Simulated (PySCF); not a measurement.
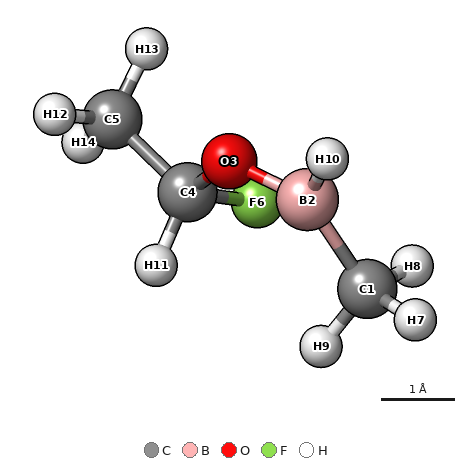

**Figure 1.** The structure (ball-and-stick view, seen at a tilt; atoms are numbered from 1 in the order of the input). Bond lengths as drawn: B–C 1.58 Å, B–H 1.17 Å, B–O 1.34 Å, C–C 1.52 Å, C–F 1.38 Å, C–H 1.09 to 1.10 Å and C–O 1.38 Å.

**Spin–spin coupling calculation, with input and output: C3H8BFO**

C3H8BFO, computed with PBE0/pcSseg-1 indirect spin-spin coupling, non-relativistic, gas phase (PySCF 2.14.0).

The geometry comes from this level: GFN2-xTB. Figures and captions count atoms from 1; the log counts them from 0 in places.

## Input file
```
{"job": {"kind": "j", "xc": "PBE0", "basis": "pcSseg-1"}, "charge": 0, "multiplicity": 1}
C      2.196342    -0.419865     0.078367
B      1.299438     0.855288    -0.198128
O     -0.042141     0.877099    -0.129968
C     -0.870014    -0.178568     0.192893
C     -2.319972     0.186034    -0.083517
F     -0.544231    -1.287854    -0.564364
H      3.244510    -0.175220     0.222044
H      2.135990    -1.101526    -0.769320
H      1.857900    -0.987567     0.944030
H      1.751151     1.896533    -0.496807
H     -0.719422    -0.489804     1.241777
H     -2.609928     1.018621     0.549627
H     -2.422424     0.476548    -1.126120
H     -2.957877    -0.670192     0.117321
```

The first line tells a small driver script what to run in PySCF; the rest is the geometry in Å.

Machine: 1 CPU thread, shared host.

Run as:
```bash
OMP_NUM_THREADS=1 python <driver script> task.json out
```

## The program's output
```
coarse grid: 11480 points
cycle   1  E = -318.5499235647  dE =  5.866e-01  |g| = 7.647e-01  |ddm| = 3.022e+00
cycle   2  E = -318.4749803490  dE =  7.494e-02  |g| = 1.034e+00  |ddm| = 1.053e+00
cycle   3  E = -318.6564483521  dE = -1.815e-01  |g| = 9.389e-02  |ddm| = 6.248e-01
cycle   4  E = -318.6580122088  dE = -1.564e-03  |g| = 3.553e-02  |ddm| = 7.692e-02
cycle   5  E = -318.6582564991  dE = -2.443e-04  |g| = 1.015e-02  |ddm| = 2.631e-02
cycle   6  E = -318.6582723687  dE = -1.587e-05  |g| = 3.131e-03  |ddm| = 7.924e-03
cycle   7  E = -318.6582740361  dE = -1.667e-06  |g| = 3.041e-04  |ddm| = 1.912e-03
final grid: 110624 points
cycle   8  E = -318.7098794187  dE = -3.689e-05  |g| = 1.090e-02  |ddm| = 2.066e-02
cycle   9  E = -318.7098599989  dE =  1.942e-05  |g| = 1.530e-02  |ddm| = 1.485e-02
cycle  10  E = -318.7099027425  dE = -4.274e-05  |g| = 1.289e-03  |ddm| = 8.573e-03
cycle  11  E = -318.7099030869  dE = -3.445e-07  |g| = 2.577e-04  |ddm| = 1.074e-03
cycle  12  E = -318.7099030956  dE = -8.655e-09  |g| = 1.244e-04  |ddm| = 2.036e-04
cycle  13  E = -318.7099030979  dE = -2.266e-09  |g| = 2.108e-05  |ddm| = 7.726e-05
cycle  14  E = -318.7099030980  dE = -8.652e-11  |g| = 4.696e-06  |ddm| = 1.932e-05
```

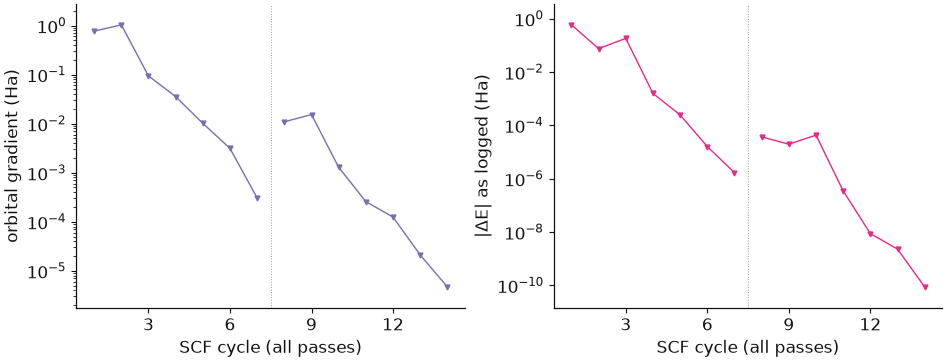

**Figure 2.** Convergence of the self-consistent field: orbital gradient and size of the energy change against the SCF cycle. The dotted line marks the change from a coarse to the final integration grid. The first 7 cycles use a coarse grid, the final grid takes over at cycle 8, and the field converges after 14 cycles in all.

```
converged SCF energy = -318.7099030980

Indirect spin-spin couplings (Hz)
  i      j    bonds     total        FC       PSO       DSO        SD
  0 C    1 B    1     62.884    64.100    -1.785     0.227     0.342
  0 C    2 O    2      1.748     0.933     0.809     0.006         -
  0 C    3 C    3      3.283     3.309    -0.040     0.014         -
  0 C    5 F    4      2.089     2.568    -0.450     0.131    -0.159
  0 C    6 H    1    133.379   131.049     1.781     0.550         -
  0 C    7 H    1    127.112   124.596     1.885     0.632         -
  0 C    8 H    1    127.246   124.685     1.917     0.644         -
  0 C    9 H    2     12.045    12.330    -0.105    -0.180         -
  0 C   10 H    4     -0.241    -0.249    -0.080     0.088         -
  1 B    2 O    1    -16.629   -23.010     6.660    -0.140    -0.140
  1 B    3 C    2     -2.024    -1.922    -0.038    -0.085     0.022
  1 B    4 C    3      2.844     2.781     0.164    -0.134     0.033
  1 B    5 F    3      2.461     3.432    -0.736    -0.062    -0.172
  1 B    6 H    2     -3.303    -2.869    -0.308    -0.181     0.055
  1 B    7 H    2     -3.542    -3.762     0.084    -0.076     0.212
  1 B    8 H    2     -4.760    -4.687    -0.030    -0.144     0.101
  1 B    9 H    1    141.984   141.894    -1.259     0.986     0.363
  1 B   10 H    3      1.205     1.387     0.022    -0.210     0.005
  1 B   12 H    4     -0.258    -0.203     0.320    -0.375     0.002
  1 B   13 H    4      1.193     1.284     0.449    -0.546     0.005
  2 O    3 C    1     11.856     9.988     2.042    -0.174         -
  2 O    4 C    2     -7.710    -7.974     0.275    -0.011         -
  2 O    5 F    2    -21.421    -9.690    -5.832     0.032    -5.930
  2 O    6 H    3     -2.355    -2.621     0.063     0.203         -
  2 O    7 H    3     -0.986    -1.078     0.022     0.069         -
  2 O    8 H    3     -1.235    -1.484     0.227     0.022         -
  2 O    9 H    2    -16.711   -17.616     0.876     0.029         -
  2 O   10 H    2     -2.482    -2.619     0.065     0.071         -
  2 O   11 H    3     -0.416    -0.384     0.005    -0.038         -
  2 O   12 H    3     -1.508    -1.552     0.104    -0.060         -
  2 O   13 H    3     -9.198    -9.392    -0.062     0.256         -
  3 C    4 C    1     58.626    59.553    -1.195     0.268         -
  3 C    5 F    1   -221.836  -245.056     5.346     1.022    16.851
  3 C    7 H    4     -0.397    -0.365     0.023    -0.055         -
  3 C    9 H    3      7.525     7.628     0.347    -0.451         -
  3 C   10 H    1    178.996   178.145    -0.556     1.407         -
  3 C   11 H    2     -1.440    -1.422    -0.076     0.059         -
  3 C   12 H    2     -7.433    -7.351    -0.124     0.042         -
  3 C   13 H    2     -2.481    -2.374    -0.148     0.041         -
  4 C    5 F    2     23.622    25.904    -2.942    -0.044     0.703
  4 C    9 H    4     -0.328    -0.290     0.233    -0.271         -
  4 C   10 H    2      3.368     3.553    -0.045    -0.140         -
  4 C   11 H    1    139.491   137.504     1.283     0.704         -
  4 C   12 H    1    141.597   139.693     1.160     0.744         -
  4 C   13 H    1    141.046   139.081     1.256     0.709         -
  5 F    6 H    5      4.682     4.967     0.719    -1.036     0.031
  5 F    7 H    5      1.105     1.578    -1.879     1.185     0.221
  5 F    8 H    5      3.099     3.375    -0.903     0.708    -0.082
  5 F   10 H    2     58.484    59.934     3.039    -0.620    -3.870
  5 F   11 H    3     40.300    42.256     0.346    -2.064    -0.238
  5 F   12 H    3      6.980     7.259     0.280    -0.169    -0.390
  5 F   13 H    3      3.413     2.462     1.417    -0.030    -0.435
  6 H    7 H    2    -15.254   -15.194     2.565    -2.624         -
  6 H    8 H    2    -12.367   -12.299     2.600    -2.668         -
  6 H    9 H    3      2.761     2.852     0.124    -0.215         -
  6 H   11 H    6     -0.189    -0.012     0.781    -0.957         -
  7 H    8 H    2    -17.931   -17.981     2.277    -2.227         -
  7 H    9 H    3     -0.563    -0.313     1.096    -1.346         -
  7 H   10 H    5      0.309     0.458     0.404    -0.553         -
  7 H   11 H    6     -0.228    -0.031     0.877    -1.073         -
  7 H   13 H    6     -0.184    -0.020     0.686    -0.850         -
  8 H    9 H    3      2.978     3.349     1.507    -1.878         -
  8 H   10 H    5      0.187    -0.125    -1.639     1.952         -
  9 H   10 H    4     -1.268    -0.977     1.187    -1.478         -
  9 H   11 H    5     -0.155    -0.012     0.579    -0.722         -
 10 H   11 H    3      0.997     1.027     0.258    -0.289         -
 10 H   12 H    3      8.316     8.752     2.398    -2.834         -
 10 H   13 H    3      0.998     1.035     0.244    -0.280         -
 11 H   12 H    2    -14.193   -14.099     2.449    -2.544         -
 11 H   13 H    2    -13.421   -13.295     2.577    -2.703         -
 12 H   13 H    2    -13.429   -13.319     2.435    -2.545         -
```

## Key numbers

- outcome: converged
- total energy: −318.709903 hartree
- HOMO: −8.41 eV
- LUMO: −0.07 eV
- dipole moment: 1.55 D
- wall time: 15 s
- peak memory: 0.74 GiB

## Remarks

Settings chosen away from the usual ones: PBE0/pcSseg-1.

Hardware: one thread of AMD EPYC 7B13. The machine was shared with other jobs.
